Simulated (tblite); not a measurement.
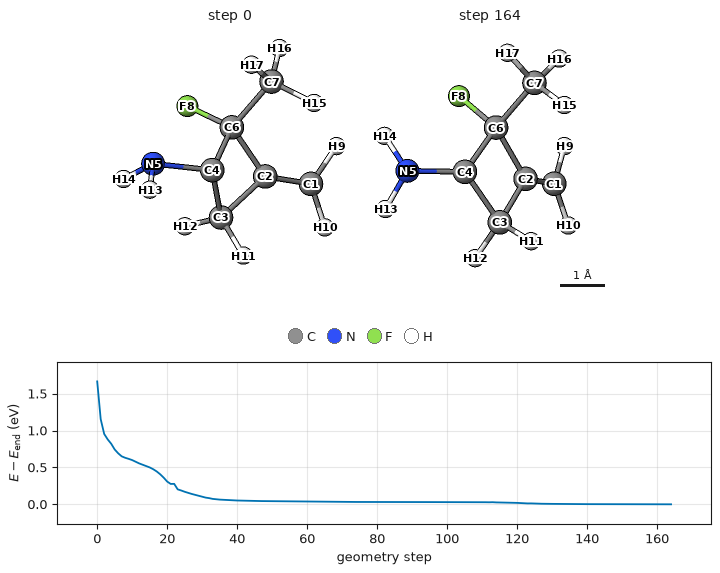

First and last geometry of a relaxation of C6H9FN (multiplicity 2), with the history of the run. The picture is a ball-and-stick view, seen at a tilt.

Computed with GFN2-xTB geometry optimisation, gas phase in tblite 0.8.0. 

> Read the history and describe the run.

It converged. After 164 geometry steps the energy has fallen by 1.667 eV. The atom that moves furthest after the best rigid fit is H13 (1.34 Å). Largest moves by element: H 1.34 Å, C 0.57 Å, F 0.35 Å, N 0.28 Å. Among the contacts that change: C4–N5 1.435 → 1.376 Å, N5–H13 1.051 → 1.012 Å, C7–H15 1.124 → 1.086 Å, C2–C6 1.479 → 1.513 Å. Among the angles between lasting bonds that change: C3–C4–N5 114.4° → 128.5°, N5–C4–C6 115.6° → 127.2°, C4–N5–H13 105.4° → 115.9°. Among other motions, torsion angles change about C6–C7 by about 20°.

The GFN2-xTB geometry optimisation behind this (17 atoms in its input) took 0.76 s on one thread of Arm Neoverse V2, with a peak memory of 0.18 GiB. The host was shared, so the time is rough.
